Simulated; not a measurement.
# W/AlN/W, plane by plane

A film of AlN between W on both sides, with empty space beyond the electrodes. The atoms were relaxed with PBE.

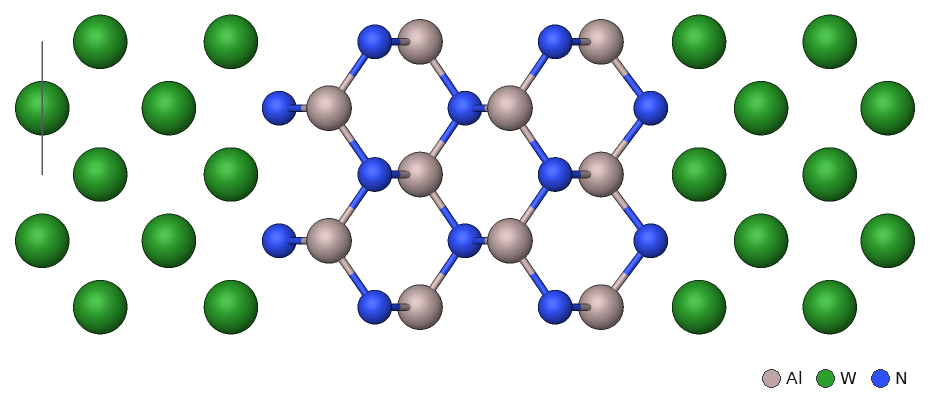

AlN has the zinc-blende structure here. Left to right the picture shows four planes of W, nine planes that each hold Al or N, and four planes of W. From its first to its last plane the AlN film measures 8.88 Å. On both sides the electrode's nearest plane stands 1.15 Å away. To share one net in the plane, the materials are stretched (+) or compressed (−) along the interface: AlN by +1.9 %.

```
plane  atoms  distance to the next (Å)
    1    1 W                      1.39
    2    1 W                      1.64
    3    1 W                      1.48
    4    1 W                      1.15
    5    1 N                      1.19
    6   1 Al                      1.09
    7    1 N                      1.08
    8   1 Al                      1.08
    9    1 N                      1.08
   10   1 Al                      1.08
   11    1 N                      1.09
   12   1 Al                      1.19
   13    1 N                      1.15
   14    1 W                      1.48
   15    1 W                      1.64
   16    1 W                      1.39
   17    1 W
```

Measured cost: 47 s on 4 threads of Intel Xeon Platinum 8559C (Emerald Rapids), shared host (relaxation of atoms, PBE, Al4W8N5, 17 atoms, k-mesh 8×8×1, cutoff 420 eV).
